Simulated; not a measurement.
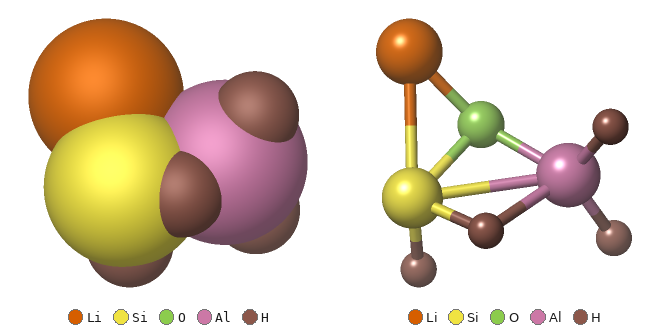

Simulated data, not a measurement (program: the program).

Two views of one molecule.

### Count the atoms of each element.

AlH4LiOSi, 8 atoms: 1 aluminium, 4 hydrogen, 1 lithium, 1 oxygen and 1 silicon.

### How many atoms are distinct by symmetry?

8: 1 Li, 1 Si, 1 O, 1 Al, 1 H, 1 H, 1 H, 1 H.

### Count the bonded pairs by element.

3 Al–H, 2 Si–H, 1 Li–Si, 1 O–Si, 1 Al–O, 1 Li–O, 1 Al–Si. Sticks follow a distance rule.

### Give the symmetry (Schoenflies symbol).

C1.

The run behind this (8 atoms in its input) needed 49 s of wall time on 2 threads of Arm Neoverse V1. The host was shared, and the program was a development build.
